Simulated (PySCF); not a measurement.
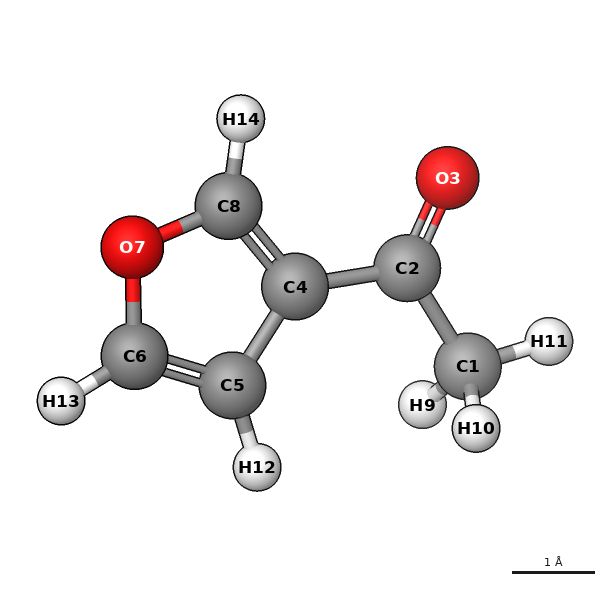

Orthographic view with a scale bar. The computed structure is the end point of a PBE0-D3(BJ)/def2-SVP optimisation. No frequency run is at hand to confirm it as a minimum.

Reconstruct the coordinates (Å) as seen: x to the right, y up, z towards the viewer, origin at the mean of the atomic positions.

```xyz
14
C6H6O2
C    1.92  -0.59  -0.87
C    1.18   0.61  -0.35
O    1.68   1.72  -0.34
C   -0.19   0.39   0.15
C   -0.96  -0.82   0.24
C   -2.16  -0.46   0.77
O   -2.19   0.87   1.01
C   -1.01   1.38   0.64
H    1.37  -1.06  -1.70
H    2.02  -1.35  -0.08
H    2.92  -0.28  -1.22
H   -0.66  -1.83  -0.05
H   -3.06  -1.01   1.03
H   -0.86   2.45   0.76
```

The PBE0-D3(BJ)/def2-SVP geometry optimisation behind this (14 atoms in its input) took 56 s of wall time on one thread (processor not recorded).
